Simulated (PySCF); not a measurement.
**C5H6OS2 (charge −1, doublet): density, localisation and related maps**

Input file:

```
{"job": {"kind": "epr", "basis": "pcH-1"}, "charge": -1, "multiplicity": 2}
C      2.624448     0.488560     0.183129
O      1.815564     0.067711    -0.891554
C      0.483135    -0.070605    -0.551765
C     -0.276770    -1.214805    -0.618669
C     -1.591509    -1.037795    -0.212044
C     -1.956089     0.294697     0.026478
S     -3.203921     0.675434     1.252326
S     -0.468565     1.327587    -0.045081
H      3.634686     0.619988    -0.208735
H      2.259654     1.439530     0.588998
H      2.635860    -0.255301     0.991264
H      0.140774    -2.155636    -0.947329
H     -2.313629    -1.835437    -0.133346
H     -3.784316     1.655601     0.529229
```

Command:

```sh
OMP_NUM_THREADS=1 python probes_run.py task.json out
```

Geometry: GFN2-xTB.

All numbers below come from PySCF, UKS B3LYP, pcH-1 on C H O S, non-relativistic, mean-field spin-orbit, GIAO.

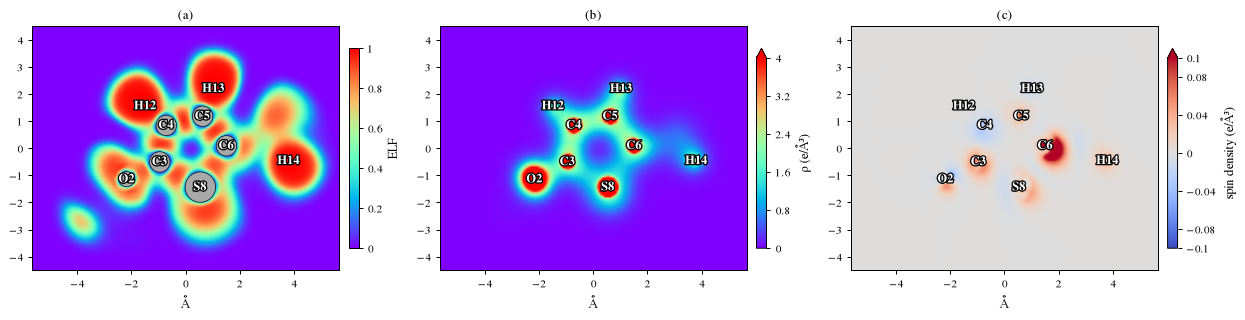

Figure 1. (a) electron localisation function; (b) electron density; (c) spin density on the plane of atoms C6, C5 and H13. Grey discs cover the atomic cores in the ELF map.

Q: Read the bonding off the picture.

A: Atoms in the plane: O, C, S and H.
C–C (1.38 Å): ρ at the midpoint is about 2.1 e/Å³; the ELF peaks at about 0.95 between the atoms: a covalent bond.
C–O (1.38 Å): ρ is about 2.2 e/Å³ halfway, with its minimum of 1.8 e/Å³ about 0.5 Å from C; the ELF peaks at about 0.90 between the atoms, as expected for a shared but strongly polarised pair.
C–S (1.77 Å): ρ at the midpoint is about 1.3 e/Å³; the ELF peaks at about 0.90 between the atoms; a covalent bond.
C–H (1.08 Å): ρ at the midpoint is about 2 e/Å³; the ELF climbs to about 1 towards the hydrogen, as it does in any bond to H (an ordinary covalent bond to hydrogen).
C–S (1.81 Å): ρ is about 1.2 e/Å³ halfway; the ELF peaks at about 0.90 between the atoms: a shared electron pair.
The ELF also peaks beside S8, O2 and S7, away from the bonds: non-bonding electrons, paired or unpaired.
The unpaired spin (1 electron) lies mostly on C6 (about 0.2), C3 (about 0.2), S8 (about 0.2), C5 (about 0.1) and S7 (about 0.1), in electrons by Hirshfeld's partition.

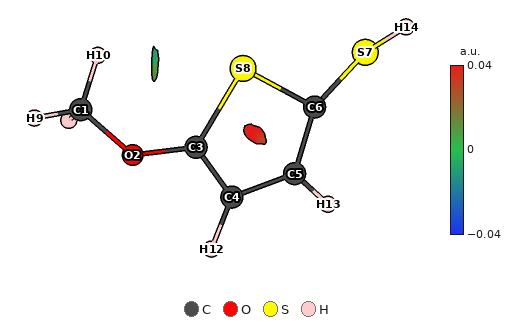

Figure 2. Non-covalent interaction (NCI) plot: the surface where the reduced density gradient is 0.4, for densities under 0.05 a.u., coloured by sign(λ₂)ρ; seen at a tilt.

Q: Identify the weak interactions.

A: Between H10 and C1 on one side and S8 and C3 on the other: a weak contact, attractive (blue-green) on one side and crowded (olive to red) on the other; inside the ring or cage of C3, C4, C5, C6 and S8: steric crowding (red).

Timing: the PySCF run behind this (14 atoms in its input) needed 90 s of wall time on one thread of Arm Neoverse V2, with a peak memory of 0.97 GiB. The host was shared with other jobs.
